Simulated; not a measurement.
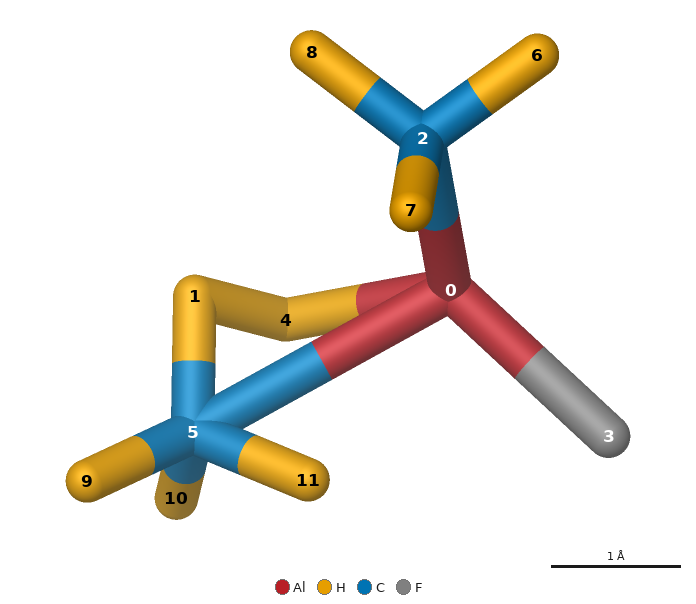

The picture shows the input geometry. Atoms are numbered from 0, in the order of the input.

The calculation was set up as follows.

```yaml
crystal:
  periodic: [false, false, false]
  atoms:
    - {symbol: Al, position_ang: [-0.536463, -0.872587, -0.350646]}
    - {symbol: H, position_ang: [1.053302, 0.304295, -0.691882]}
    - {symbol: C, position_ang: [-0.017214, -0.948132, 1.536155]}
    - {symbol: F, position_ang: [-2.196266, -0.776404, -0.642705]}
    - {symbol: H, position_ang: [0.530605, -0.267380, -1.320203]}
    - {symbol: C, position_ang: [0.420893, 1.120209, -0.994017]}
    - {symbol: H, position_ang: [-0.378602, -1.887432, 1.989927]}
    - {symbol: H, position_ang: [-0.468230, -0.123734, 2.115786]}
    - {symbol: H, position_ang: [1.073937, -0.913053, 1.689643]}
    - {symbol: H, position_ang: [0.707183, 2.151536, -0.623596]}
    - {symbol: H, position_ang: [0.429875, 1.171817, -2.088163]}
    - {symbol: H, position_ang: [-0.618820, 1.040666, -0.620200]}
basis:
  gaussian: {orbitals: def2-SVP}
hamiltonian: {xc: pbe0, dispersion: d4}
saddle:
  f_tol: 0.04
  max_steps: 70
  order_check: false
  mode_guess:
    - [-0.3762, 0.2791, -0.1094]
    - [0.2680, 0.0132, -0.8000]
    - [0.0000, 0.0000, 0.0000]
    - [0.0000, 0.0000, 0.0000]
    - [0.6008, -0.3974, 0.4018]
    - [-0.4925, 0.1051, 0.5076]
    - [0.0000, 0.0000, 0.0000]
    - [0.0000, 0.0000, 0.0000]
    - [0.0000, 0.0000, 0.0000]
    - [0.0000, 0.0000, 0.0000]
    - [0.0000, 0.0000, 0.0000]
    - [0.0000, 0.0000, 0.0000]
```

Output (its end):

```
mean field -11505.93303126 eV, -422.8352398975 hartree, gradient 1.6e-5 eV, S^2 0.000000; 0 other end points of the search recorded, 0 dependent functions left out
the calculation of the forces begins
reference -11505.93306579 eV, -422.8352411663 hartree; 21, 21 occupied and 79, 79 virtual orbitals, 1060 factors
these checks for a lower state are left out or cut short: stability, starts, cluster_reference, orbital_swaps, neighbouring_geometries, increment
1060 factors; integrals over basis functions are off by at most 7.6e-4 eV
mean field -11505.93333499 eV, -422.8352510593 hartree, gradient 2.7e-6 eV, S^2 0.000000; 0 other end points of the search recorded, 0 dependent functions left out
the calculation of the forces begins
reference -11505.93336952 eV, -422.8352523280 hartree; 21, 21 occupied and 79, 79 virtual orbitals, 1060 factors
these checks for a lower state are left out or cut short: stability, starts, cluster_reference, orbital_swaps, neighbouring_geometries, increment
1060 factors; integrals over basis functions are off by at most 7.6e-4 eV
mean field -11505.93141871 eV, -422.8351806372 hartree, gradient 2.3e-6 eV, S^2 0.000000; 0 other end points of the search recorded, 0 dependent functions left out
the calculation of the forces begins
reference -11505.93145323 eV, -422.8351819058 hartree; 21, 21 occupied and 79, 79 virtual orbitals, 1060 factors
these checks for a lower state are left out or cut short: stability, starts, cluster_reference, orbital_swaps, neighbouring_geometries, increment
1060 factors; integrals over basis functions are off by at most 7.6e-4 eV
mean field -11505.93392807 eV, -422.8352728544 hartree, gradient 2.6e-6 eV, S^2 0.000000; 0 other end points of the search recorded, 0 dependent functions left out
the calculation of the forces begins
reference -11505.93396261 eV, -422.8352741238 hartree; 21, 21 occupied and 79, 79 virtual orbitals, 1060 factors
saddle step  70: F+E_penalty+E_count = -11506.05325997 eV  max|allowed force component| = 6.863e-2 eV/Å  curvature = +0.1036 eV/Å²  mode residual = 9.44e-1 eV/Å²  Δτ_max = 0.0528 Å  (1 rotations, 4 force calls, 64 SCF iters)  cluster: 3 rotations left out, max|force component along them| = 1.043e-7 eV/Å
Error: the saddle search did not converge after 70 steps: max|allowed force component| = 6.86e-2 eV/Å (threshold 4.0e-2). At the last step the curvature along the mode is +0.104 eV/Å² (extrapolated from the last rotation, not read by a force call), not resolved as negative, so the search is still climbing. That curvature's residual is 9.44e-1 eV/Å². Where the curvature misses the negative of `saddle.curvature_tol` by less than that, a larger `saddle.rotation.max_rotations` or a tighter `saddle.rotation.residual_tol` may find a negative one. To go on, start nearer the saddle, give a better `saddle.mode_guess`, or set a larger `saddle.max_steps` (a set value also replaces the default of 250 for a search that goes on from a second negative curvature), or search again from the last step's geometry and mode. From 69 of its steps before the last this search moved with no negative curvature along its mode to follow. A search started from a geometry of this one does not count those moves and, where it converges, warns only of its own. Where this run's directory can be resumed (`checkpoint.write`), a resume goes on for up to `saddle.max_steps` more
F+E_penalty+E_count at the last step = -11506.05325997 eV
to start another search from the last step: its geometry and its mode (saddle.mode_guess, Cartesian):
  atoms:
    - { symbol: Al, position_ang: [-1.56706358, -1.63782226, -0.12603376] }
    - { symbol: H, position_ang: [0.33071086, 2.03220275, -0.13019924] }
    - { symbol: C, position_ang: [-0.21372069, -1.07493374, 1.14979314] }
    - { symbol: F, position_ang: [-2.02367342, -3.24643940, -0.11005753] }
    - { symbol: H, position_ang: [-2.33165017, -0.70520864, -1.16114024] }
    - { symbol: C, position_ang: [1.19077991, 1.90011975, -0.80115477] }
    - { symbol: H, position_ang: [0.08015355, -1.89670710, 1.82100383] }
    - { symbol: H, position_ang: [-0.59923709, -0.24802281, 1.77082541] }
    - { symbol: H, position_ang: [0.69500933, -0.69373430, 0.65687450] }
    - { symbol: H, position_ang: [1.84047961, 2.78356432, -0.74346294] }
    - { symbol: H, position_ang: [1.76283128, 1.01359200, -0.49439200] }
    - { symbol: H, position_ang: [0.83558041, 1.77319043, -1.83195740] }
  mode_guess:
    - [0.12636821, 0.06197910, -0.02504867]
    - [0.08362915, -0.18766762, 0.19249647]
    - [0.01770132, -0.04197671, 0.12052327]
    - [-0.28654809, 0.18356899, 0.04451556]
    - [0.53424148, 0.01260352, -0.32703863]
    - [-0.07651675, 0.00264782, -0.05251736]
    - [-0.09269902, -0.06968582, 0.13283825]
    - [0.02818897, -0.02154045, 0.09991300]
    - [0.07396380, -0.10094093, 0.17860171]
    - [-0.13446117, 0.04816882, -0.05875684]
    - [0.06321836, -0.01132791, -0.34139822]
    - [-0.33708626, 0.12417118, 0.03587148]
```

The run did not converge.

The calculation behind this (12 atoms in its input) lasted 4.8 min of wall time on 4 threads (processor not recorded). The program was a development build.
